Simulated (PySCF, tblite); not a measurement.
# CHF3O3S: bond homolysis

What do calculations give for the bond homolysis of CHF3O3S (`O=S(=O)(O)C(F)(F)F`)?

Computed with tblite 0.8.0 and PySCF 2.14.0 and routines of our own; the level stands in each step. Atoms count from 0.

## (1) The system as given

9 atoms, charge 0, multiplicity 1; geometry from: start built from the parent or by distance geometry.

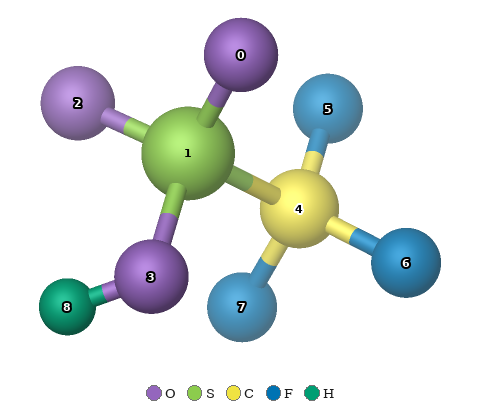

The starting geometry (oxygen purple, sulfur green, carbon yellow, fluorine blue, hydrogen teal).

## (2) Geometry optimisation with GFN2-xTB

Job settings and geometry (Å):

```
{"job": {"kind": "relax", "xc": "GFN2-xTB", "basis": "xTB"}, "charge": 0, "multiplicity": 1}
O     -1.015800     1.149700     1.297600
S     -0.618400     0.366000     0.107700
O     -1.001200     1.077900    -1.116000
O     -1.387300    -1.118900     0.266600
C      1.130700     0.056600     0.031000
F      1.754700     1.264900    -0.116100
F      1.610200    -0.655600     1.107800
F      1.348600    -0.776700    -1.050300
H     -1.794300    -1.351900    -0.578700
```

On the command line:

```sh
$ OMP_NUM_THREADS=1 python redox_run.py task.json out
```

The driver reads the jobs from task.json and runs them one after another.

Log:

```text
step      E/eV     max force
  0    -877.43826    6.395
  1    -878.01207    2.889
  2    -878.13415    1.356
  3    -878.19488    1.370
  4    -878.23531    0.662
  5    -878.24390    0.203
  6    -878.24684    0.172
  7    -878.25155    0.283
  8    -878.25502    0.271
  9    -878.25893    0.184
 10    -878.26201    0.157
 11    -878.26452    0.156
 12    -878.26627    0.145
 13    -878.26759    0.117
 14    -878.26880    0.109
 15    -878.27007    0.116
 16    -878.27120    0.114
 17    -878.27205    0.091
 18    -878.27266    0.077
 19    -878.27319    0.061
 20    -878.27371    0.067
 21    -878.27417    0.065
 22    -878.27454    0.064
 23    -878.27486    0.049
 24    -878.27516    0.050
 25    -878.27545    0.054
 26    -878.27568    0.038
 27    -878.27581    0.030
 28    -878.27588    0.030
 29    -878.27595    0.029
 30    -878.27605    0.034
 31    -878.27620    0.044
 32    -878.27641    0.056
 33    -878.27666    0.053
 34    -878.27694    0.046
 35    -878.27719    0.044
 36    -878.27736    0.031
 37    -878.27743    0.020
 38    -878.27746    0.016
 39    -878.27748    0.017
 40    -878.27751    0.022
 41    -878.27753    0.014
 42    -878.27754    0.007
```

Along the way: (not every step is listed)

| step | energy from step 0 (eV) | largest force (eV/Å) |
| --- | --- | --- |
| 0 | 0.0000 | 6.3953 |
| 1 | -0.5738 | 2.8892 |
| 2 | -0.6959 | 1.3561 |
| 3 | -0.7566 | 1.3704 |
| 4 | -0.7971 | 0.6615 |
| 5 | -0.8056 | 0.2034 |
| 6 | -0.8086 | 0.1715 |
| 7 | -0.8133 | 0.2832 |
| 8 | -0.8168 | 0.2707 |
| 10 | -0.8238 | 0.1571 |
| 12 | -0.8280 | 0.1449 |
| 14 | -0.8305 | 0.1085 |
| 16 | -0.8329 | 0.1143 |
| 18 | -0.8344 | 0.0766 |
| 20 | -0.8355 | 0.0673 |
| 22 | -0.8363 | 0.0637 |
| 24 | -0.8369 | 0.0496 |
| 26 | -0.8374 | 0.0376 |
| 28 | -0.8376 | 0.0299 |
| 30 | -0.8378 | 0.0337 |
| 32 | -0.8382 | 0.0558 |
| 34 | -0.8387 | 0.0464 |
| 36 | -0.8391 | 0.0308 |
| 37 | -0.8392 | 0.0199 |
| 38 | -0.8392 | 0.0161 |
| 39 | -0.8392 | 0.0173 |
| 40 | -0.8392 | 0.0218 |
| 41 | -0.8393 | 0.0137 |
| 42 | -0.8393 | 0.0067 |

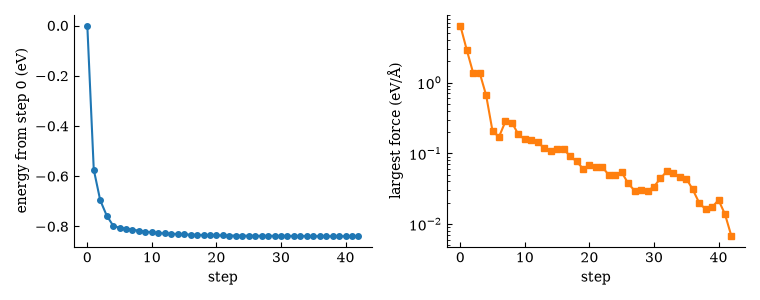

Energy and force, step by step.

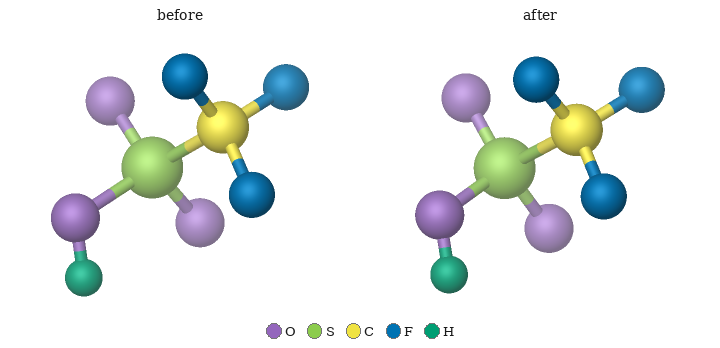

Before and after, at one scale.

Close pairs (by a distance rule), those that changed most:

| bond | before (Å) | after (Å) | change (Å) |
| --- | --- | --- | --- |
| S1–O3 | 1.680 | 1.583 | -0.097 |
| S1–C4 | 1.778 | 1.868 | +0.090 |
| O0–S1 | 1.479 | 1.411 | -0.068 |
| C4–F6 | 1.377 | 1.322 | -0.055 |
| C4–F7 | 1.382 | 1.330 | -0.052 |
| S1–O2 | 1.467 | 1.419 | -0.047 |
| C4–F5 | 1.368 | 1.322 | -0.046 |
| O3–H8 | 0.967 | 0.961 | -0.006 |

The end geometry stands in the next job.

## (3) Vibrational analysis with GFN2-xTB

Job settings and geometry (Å):

```
{"job": {"kind": "ir", "xc": "GFN2-xTB", "basis": "xTB"}, "charge": 0, "multiplicity": 1}
O     -0.950486     1.127648     1.348574
S     -0.722205     0.451247     0.131342
O     -1.110602     1.008982    -1.114807
O     -1.269251    -1.031138     0.227257
C      1.095928     0.038333     0.023495
F      1.827737     1.128275    -0.129732
F      1.486404    -0.605107     1.110215
F      1.269024    -0.753776    -1.030687
H     -1.599425    -1.352478    -0.616016
```

Log:

```text
mode    cm-1     km/mol
  1      41.4      1.83
  2     121.4      9.50
  3     122.5      7.45
  4     259.0     66.73
  5     272.9      2.43
  6     297.2      3.53
  7     312.7     37.86
  8     393.7     30.90
  9     441.0    100.67
 10     476.0      2.00
 11     478.2      5.52
 12     523.1    420.11
 13     677.8      8.88
 14     768.1    275.53
 15     871.9    212.00
 16    1077.8    260.64
 17    1126.8    197.07
 18    1147.3    209.67
 19    1185.3    282.45
 20    1348.6    569.15
 21    3557.8     88.12
ZPE 92.714  H(298)-E 117.444  G(298)-E 5.457 kJ/mol  S 375.61 J/(mol K)
```

The strongest bands and the atoms that carry them (share of the mass-weighted mode):

| cm⁻¹ | km/mol | atoms |
| --- | --- | --- |
| 523 | 420.1 | S1 46 %, O2 15 %, O0 15 % |
| 768 | 275.5 | O3 53 %, S1 31 % |
| 872 | 212.0 | H8 76 %, O3 19 % |
| 1078 | 260.6 | C4 51 %, F7 14 % |
| 1127 | 197.1 | C4 67 %, F7 15 % |
| 1147 | 209.7 | C4 70 %, F6 18 % |
| 1185 | 282.4 | O2 31 %, O0 22 %, S1 20 %, C4 20 % |
| 1349 | 569.1 | S1 45 %, O0 32 %, O2 22 % |

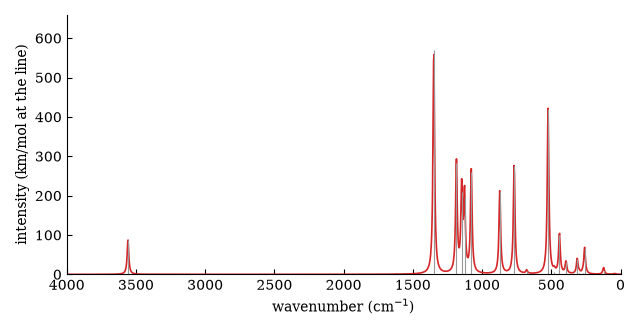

The infrared spectrum from these modes, unscaled. Lines are broadened to a width of 14 cm⁻¹ (Lorentzian).

## (4) Geometry optimisation at PBE0-D3(BJ)/def2-SVP

Settings changed since step 3:

```diff
@@ -1,2 +1,2 @@
-{"job": {"kind": "ir", "xc": "GFN2-xTB", "basis": "xTB"}, "charge": 0, "multiplicity": 1}
+{"job": {"xc": "PBE0", "basis": "def2-SVP", "d3": "d3bj", "grid": 1, "kind": "geom"}, "charge": 0, "multiplicity": 1}
 O     -0.950486     1.127648     1.348574
```

Log:

```text
step   0  E = -960.77014343  max force = 0.036301
step   1  E = -960.77117865  max force = 0.011600
step   2  E = -960.77306104  max force = 0.005663
step   3  E = -960.77347324  max force = 0.004075
step   4  E = -960.77353278  max force = 0.001711
step   5  E = -960.77355651  max force = 0.000626
step   6  E = -960.77358662  max force = 0.002298
step   7  E = -960.77361608  max force = 0.003221
step   8  E = -960.77363763  max force = 0.002580
step   9  E = -960.77365576  max force = 0.000723
step  10  E = -960.77368067  max force = 0.003682
step  11  E = -960.77370406  max force = 0.004392
step  12  E = -960.77372925  max force = 0.002205
step  13  E = -960.77373360  max force = 0.000243
optimisation converged
```

Run time: 77 s. Hardware: 1 thread of Arm Neoverse V2, shared host.

The steps of the relaxation:

| step | energy from step 0 (eV) | largest force component (eV/Å) |
| --- | --- | --- |
| 0 | 0.0000 | 1.8667 |
| 1 | -0.0282 | 0.5965 |
| 2 | -0.0794 | 0.2912 |
| 3 | -0.0906 | 0.2095 |
| 4 | -0.0922 | 0.0880 |
| 5 | -0.0929 | 0.0322 |
| 6 | -0.0937 | 0.1182 |
| 7 | -0.0945 | 0.1656 |
| 8 | -0.0951 | 0.1327 |
| 9 | -0.0956 | 0.0372 |
| 10 | -0.0963 | 0.1893 |
| 11 | -0.0969 | 0.2258 |
| 12 | -0.0976 | 0.1134 |
| 13 | -0.0977 | 0.0125 |

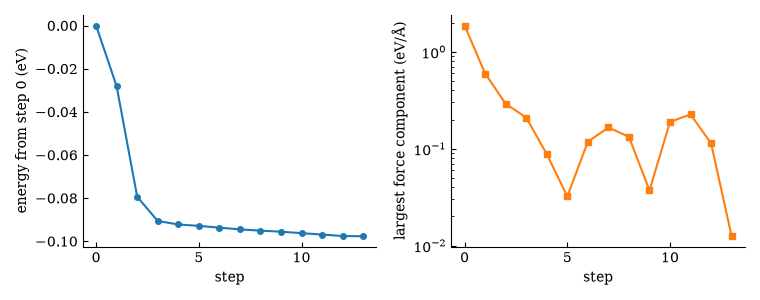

Energy and largest force along the relaxation.

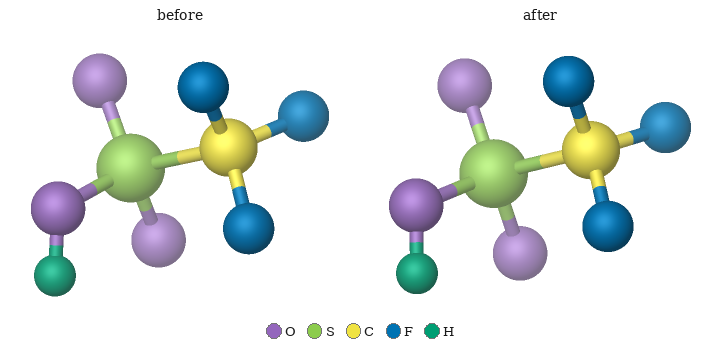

The geometry before (left) and after (right).

Distances of close pairs at the start and the end, largest changes first:

| bond | before (Å) | after (Å) | change (Å) |
| --- | --- | --- | --- |
| S1–O3 | 1.583 | 1.609 | +0.026 |
| S1–O2 | 1.419 | 1.444 | +0.025 |
| O0–S1 | 1.411 | 1.436 | +0.024 |
| S1–C4 | 1.868 | 1.854 | -0.013 |
| O3–H8 | 0.961 | 0.971 | +0.010 |
| C4–F7 | 1.330 | 1.323 | -0.007 |
| C4–F6 | 1.322 | 1.315 | -0.006 |
| C4–F5 | 1.322 | 1.317 | -0.005 |

The end geometry stands in the next job.

| at the end point | value |
| --- | --- |
| point group (found at 0.08 Å tolerance) | C1 |
| rotational constants (GHz, main isotopes) | 2.627, 1.575, 1.562 |
| dipole moment (D) | 2.70 |

## (5) Single point (CHF₃O₃S): M06-2X/def2-TZVP

Geometry: PBE0-D3(BJ)/def2-SVP.

Job settings and geometry (Å):

```
{"job": {"kind": "sp", "xc": "M06-2X", "basis": "def2-TZVP", "grid": 3}, "charge": 0, "multiplicity": 1}
O     -0.956590     1.190139     1.292836
S     -0.724236     0.442083     0.089845
O     -1.117704     0.877261    -1.230041
O     -1.277751    -1.050231     0.328752
C      1.089082     0.061151     0.018883
F      1.743058     1.170027    -0.257359
F      1.492488    -0.418828     1.175319
F      1.304360    -0.831739    -0.933759
H     -1.525907    -1.424431    -0.532384
```

Log:

```text
coarse grid: 45408 points
cycle   1  E = -961.7296869935  dE =  2.356e+00  |g| = 1.466e+00  |ddm| = 2.928e+00
cycle   2  E = -961.2353081822  dE =  4.944e-01  |g| = 2.324e+00  |ddm| = 2.056e+00
cycle   3  E = -962.1171969521  dE = -8.819e-01  |g| = 1.549e-01  |ddm| = 1.220e+00
cycle   4  E = -962.1193766369  dE = -2.180e-03  |g| = 1.082e-01  |ddm| = 1.276e-01
cycle   5  E = -962.1212831456  dE = -1.907e-03  |g| = 1.514e-02  |ddm| = 5.892e-02
cycle   6  E = -962.1213235631  dE = -4.042e-05  |g| = 4.564e-03  |ddm| = 1.118e-02
cycle   7  E = -962.1213268918  dE = -3.329e-06  |g| = 1.816e-03  |ddm| = 3.129e-03
final grid: 127840 points
cycle   8  E = -962.1217732158  dE = -8.311e-06  |g| = 2.599e-03  |ddm| = 1.095e-02
cycle   9  E = -962.1217726844  dE =  5.315e-07  |g| = 3.221e-03  |ddm| = 3.238e-03
cycle  10  E = -962.1217743815  dE = -1.697e-06  |g| = 5.232e-04  |ddm| = 1.748e-03
cycle  11  E = -962.1217744268  dE = -4.529e-08  |g| = 1.629e-04  |ddm| = 3.620e-04
cycle  12  E = -962.1217744317  dE = -4.884e-09  |g| = 6.647e-05  |ddm| = 1.269e-04
converged SCF energy = -962.1217744317
```

Run time: 30 s. Hardware: 1 thread of Arm Neoverse V2, shared host; peak memory 0.99 GiB.

## (6) Single point (CF₃O₃S radical): M06-2X/def2-TZVP

Geometry: PBE0-D3(BJ)/def2-SVP.

Job settings and geometry (Å):

```
{"job": {"kind": "sp", "xc": "M06-2X", "basis": "def2-TZVP", "grid": 3}, "charge": 0, "multiplicity": 2}
O     -0.954405     1.403804     1.177007
S     -1.081008     0.409006     0.132449
O     -1.152396     0.831610    -1.251334
O     -1.404067    -0.958593     0.482616
C      1.286398    -0.011670    -0.008864
F      1.817429     1.123319    -0.337174
F      1.646049    -0.419359     1.166527
F      1.416058    -0.919189    -0.923940
```

Log:

```text
coarse grid: 42936 points
cycle   1  E = -960.9997342435  dE =  2.322e+00  |g| = 1.042e+00  |ddm| = 2.175e+00
cycle   2  E = -959.9842168297  dE =  1.016e+00  |g| = 1.888e+00  |ddm| = 1.785e+00
cycle   3  E = -961.3989059064  dE = -1.415e+00  |g| = 2.147e-01  |ddm| = 1.341e+00
cycle   4  E = -961.4252937604  dE = -2.639e-02  |g| = 7.264e-02  |ddm| = 2.530e-01
cycle   5  E = -961.4284631132  dE = -3.169e-03  |g| = 2.122e-02  |ddm| = 8.666e-02
cycle   6  E = -961.4290872539  dE = -6.241e-04  |g| = 1.528e-02  |ddm| = 4.295e-02
cycle   7  E = -961.4292693003  dE = -1.820e-04  |g| = 8.712e-03  |ddm| = 2.401e-02
cycle   8  E = -961.4293214135  dE = -5.211e-05  |g| = 4.221e-03  |ddm| = 1.277e-02
cycle   9  E = -961.4293309443  dE = -9.531e-06  |g| = 1.665e-03  |ddm| = 4.297e-03
final grid: 118032 points
cycle  10  E = -961.4298448928  dE = -8.453e-06  |g| = 2.441e-03  |ddm| = 6.781e-03
cycle  11  E = -961.4298437384  dE =  1.154e-06  |g| = 3.292e-03  |ddm| = 3.000e-03
cycle  12  E = -961.4298474705  dE = -3.732e-06  |g| = 6.056e-04  |ddm| = 1.823e-03
cycle  13  E = -961.4298476441  dE = -1.736e-07  |g| = 2.302e-04  |ddm| = 5.017e-04
cycle  14  E = -961.4298477020  dE = -5.785e-08  |g| = 1.520e-04  |ddm| = 3.409e-04
cycle  15  E = -961.4298477182  dE = -1.619e-08  |g| = 4.648e-05  |ddm| = 1.670e-04
cycle  16  E = -961.4298477201  dE = -1.880e-09  |g| = 1.745e-05  |ddm| = 8.021e-05
converged SCF energy = -961.4298477201
```

It took 71 s on 1 thread of Arm Neoverse V2, shared host; peak memory 0.97 GiB.

## (7) Geometry optimisation with GFN2-xTB

This step treats CHF2O3S radical, labelled `O=S(=O)(O)[C](F)F` (the label fixes atoms and charge, not where charge and spin sit).

Job settings and geometry (Å):

```
{"job": {"kind": "relax", "xc": "GFN2-xTB", "basis": "xTB"}, "charge": 0, "multiplicity": 2}
O     -0.940300     1.184000     1.287600
S     -0.735000     0.450700     0.066800
O     -1.100300     0.869600    -1.226900
O     -1.280200    -1.035600     0.308200
C      1.085900     0.057300     0.030200
F      1.481500    -0.420600     1.166500
F      1.304800    -0.825900    -0.944800
H     -1.514500    -1.415400    -0.527400
```

Log:

```text
step      E/eV     max force
  0    -747.13684    2.389
  1    -747.17123    2.308
  2    -747.20581    0.439
  3    -747.21261    0.314
  4    -747.21701    0.137
  5    -747.21869    0.117
  6    -747.22008    0.131
  7    -747.22090    0.088
  8    -747.22126    0.075
  9    -747.22155    0.069
 10    -747.22185    0.057
 11    -747.22205    0.042
 12    -747.22214    0.024
 13    -747.22221    0.029
 14    -747.22230    0.027
 15    -747.22237    0.026
 16    -747.22241    0.017
 17    -747.22242    0.011
 18    -747.22244    0.014
 19    -747.22245    0.010
 20    -747.22245    0.004
```

The steps of the relaxation:

| step | energy from step 0 (eV) | largest force (eV/Å) |
| --- | --- | --- |
| 0 | 0.0000 | 2.3894 |
| 1 | -0.0344 | 2.3076 |
| 2 | -0.0690 | 0.4388 |
| 3 | -0.0758 | 0.3140 |
| 4 | -0.0802 | 0.1369 |
| 5 | -0.0819 | 0.1175 |
| 6 | -0.0832 | 0.1309 |
| 7 | -0.0841 | 0.0882 |
| 8 | -0.0844 | 0.0753 |
| 9 | -0.0847 | 0.0693 |
| 10 | -0.0850 | 0.0565 |
| 11 | -0.0852 | 0.0422 |
| 12 | -0.0853 | 0.0237 |
| 13 | -0.0854 | 0.0293 |
| 14 | -0.0855 | 0.0268 |
| 15 | -0.0855 | 0.0265 |
| 16 | -0.0856 | 0.0169 |
| 17 | -0.0856 | 0.0114 |
| 18 | -0.0856 | 0.0145 |
| 19 | -0.0856 | 0.0099 |
| 20 | -0.0856 | 0.0041 |

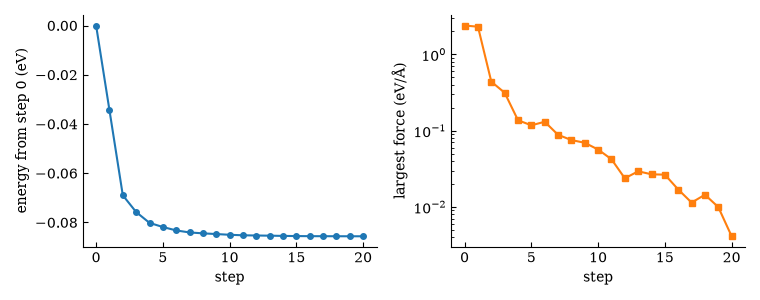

Energy and force, step by step.

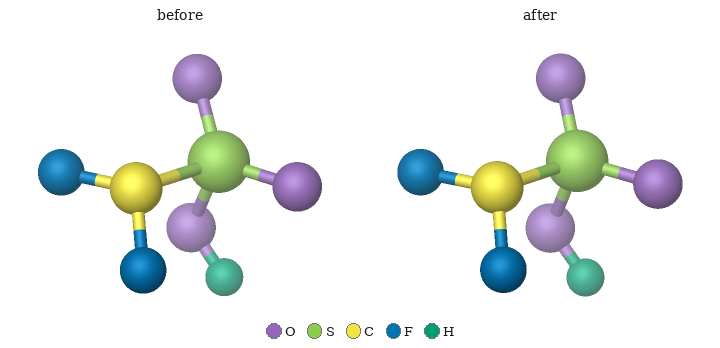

The geometry before (left) and after (right).

Distances of close pairs at the start and the end, largest changes first:

| bond | before (Å) | after (Å) | change (Å) |
| --- | --- | --- | --- |
| S1–C4 | 1.863 | 1.834 | -0.030 |
| C4–F5 | 1.295 | 1.323 | +0.028 |
| O0–S1 | 1.439 | 1.413 | -0.025 |
| S1–O2 | 1.408 | 1.421 | +0.013 |
| O3–H7 | 0.947 | 0.960 | +0.013 |
| S1–O3 | 1.601 | 1.598 | -0.004 |
| C4–F6 | 1.334 | 1.332 | -0.002 |

The end geometry stands in the next job.

## (8) Vibrational analysis with GFN2-xTB

Job settings and geometry (Å):

```
{"job": {"kind": "ir", "xc": "GFN2-xTB", "basis": "xTB"}, "charge": 0, "multiplicity": 2}
O     -0.961287     1.205092     1.248269
S     -0.705883     0.444409     0.084632
O     -1.119139     0.891554    -1.199744
O     -1.243673    -1.045185     0.296088
C      1.087991     0.070162     0.022292
F      1.487895    -0.437061     1.176601
F      1.290341    -0.835141    -0.933204
H     -1.534389    -1.429600    -0.534613
```

Log:

```text
mode    cm-1     km/mol
  1      53.0      2.19
  2     136.3      5.77
  3     159.0      4.75
  4     275.0     60.34
  5     294.8      6.61
  6     338.4     23.40
  7     396.2     19.88
  8     421.6     76.19
  9     475.0     43.96
 10     500.3    221.78
 11     656.3    127.97
 12     731.8    280.92
 13     852.9    214.20
 14    1128.8    360.52
 15    1149.8    212.78
 16    1192.2     31.59
 17    1330.6    528.33
 18    3565.3     81.39
ZPE 81.689  H(298)-E 104.241  G(298)-E -4.156 kJ/mol  S 363.56 J/(mol K)
```

The strongest bands and the atoms that carry them (share of the mass-weighted mode):

| cm⁻¹ | km/mol | atoms |
| --- | --- | --- |
| 500 | 221.8 | S1 21 %, F6 20 %, F5 20 %, O2 12 % |
| 656 | 128.0 | C4 43 %, S1 25 %, F5 10 % |
| 732 | 280.9 | O3 51 %, S1 34 % |
| 853 | 214.2 | H7 75 %, O3 20 % |
| 1129 | 360.5 | C4 32 %, O2 22 %, F6 18 %, O0 15 % |
| 1150 | 212.8 | C4 49 %, O0 12 %, F5 11 %, F6 11 % |
| 1331 | 528.3 | S1 45 %, O0 32 %, O2 23 % |
| 3565 | 81.4 | H7 94 % |

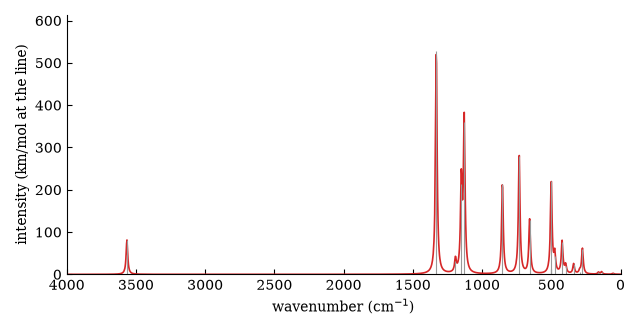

The infrared spectrum from these modes, unscaled. Lines are broadened to a width of 14 cm⁻¹ (Lorentzian).

## (9) Geometry optimisation at PBE0-D3(BJ)/def2-SVP

This step treats CHF₂O₃S radical, labelled `O=S(=O)(O)[C](F)F` (the label fixes atoms and charge, not where charge and spin sit).

Settings changed since step 8:

```diff
@@ -1,2 +1,2 @@
-{"job": {"kind": "ir", "xc": "GFN2-xTB", "basis": "xTB"}, "charge": 0, "multiplicity": 2}
+{"job": {"xc": "PBE0", "basis": "def2-SVP", "d3": "d3bj", "grid": 1, "kind": "geom"}, "charge": 0, "multiplicity": 2}
 O     -0.961287     1.205092     1.248269
```

Log:

```text
step   0  E = -861.01786071  max force = 0.035339
step   1  E = -861.02410247  max force = 0.006734
step   2  E = -861.02465415  max force = 0.002196
step   3  E = -861.02469014  max force = 0.000818
step   4  E = -861.02469612  max force = 0.000491
step   5  E = -861.02469790  max force = 0.000307
optimisation converged
```

It took 42 s on 1 thread of Arm Neoverse V2, shared host.

Relaxation path:

| step | energy from step 0 (eV) | largest force component (eV/Å) |
| --- | --- | --- |
| 0 | 0.0000 | 1.8172 |
| 1 | -0.1698 | 0.3463 |
| 2 | -0.1849 | 0.1129 |
| 3 | -0.1858 | 0.0421 |
| 4 | -0.1860 | 0.0252 |
| 5 | -0.1860 | 0.0158 |

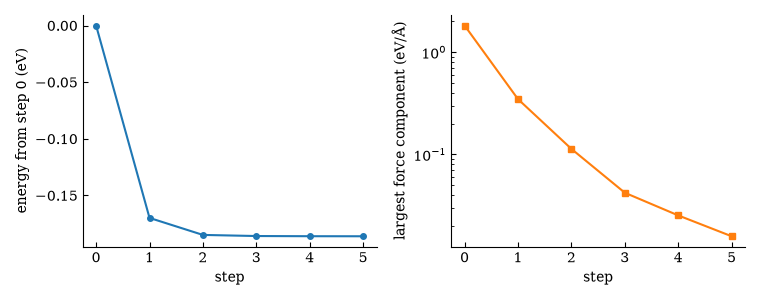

Energy and force, step by step.

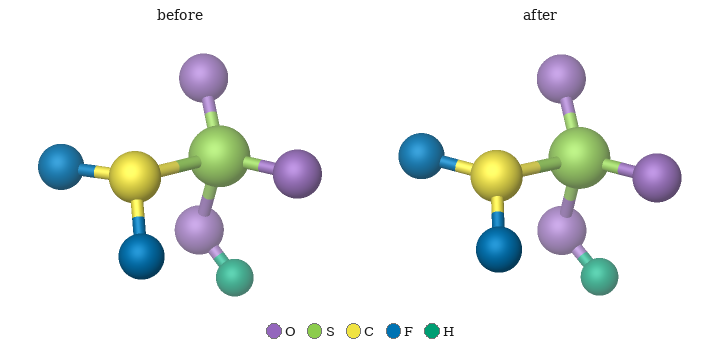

Before and after, at one scale.

Distances of close pairs at the start and the end, largest changes first:

| bond | before (Å) | after (Å) | change (Å) |
| --- | --- | --- | --- |
| S1–C4 | 1.834 | 1.798 | -0.035 |
| C4–F6 | 1.332 | 1.309 | -0.023 |
| S1–O2 | 1.421 | 1.444 | +0.023 |
| O0–S1 | 1.413 | 1.435 | +0.022 |
| S1–O3 | 1.598 | 1.619 | +0.022 |
| C4–F5 | 1.323 | 1.303 | -0.019 |
| O3–H7 | 0.960 | 0.971 | +0.011 |

The next job starts from the end point, and lists it.

| at the end point | value |
| --- | --- |
| point group (found at 0.08 Å tolerance) | C1 |
| rotational constants (GHz, main isotopes) | 3.375, 2.052, 1.729 |
| dipole moment (D) | 2.69 |
| ⟨S²⟩ | 0.753 |

[end of part 1 of 3]
